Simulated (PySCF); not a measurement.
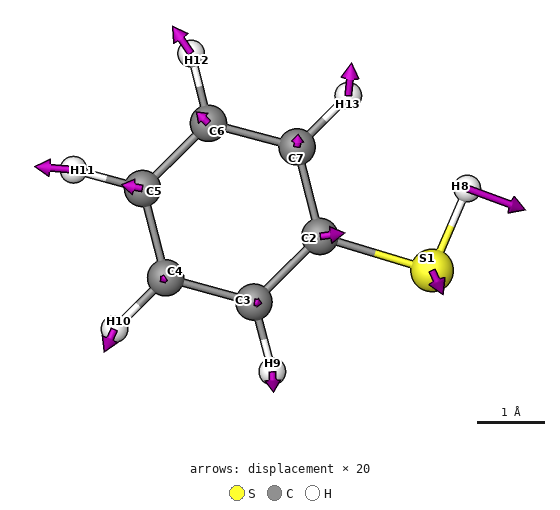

This is a relaxation of C6H6S. The starting structure is drawn; purple arrows show the displacements, magnified 20 times. The two geometries are superimposed by the best rigid fit.

The picture is a ball-and-stick view, seen face on.

The start comes from GFN2-xTB.

Theory: PBE0-D3(BJ)/def2-SVP geometry optimisation, gas phase in PySCF. 

Q: Which element moves most?

A: Hydrogen: up to 0.048 Å, against 0.021 Å for sulfur.

Q: What did the optimiser do to the structure, and how much energy did it gain?

A: H8 moves most after the best rigid fit: 0.048 Å. By element the largest moves are H 0.048 Å, S 0.021 Å, C 0.020 Å. Some distances before and after: S1–H8 1.332 → 1.349 Å, C3–H9 1.079 → 1.093 Å, C2–C3 1.389 → 1.401 Å, C3–C4 1.382 → 1.392 Å. The energy falls by 0.90 kcal/mol in 4 geometry steps. The largest force component goes from 0.76 to 0.015 eV/Å. The run took of the order of 30 core-seconds on a shared host.
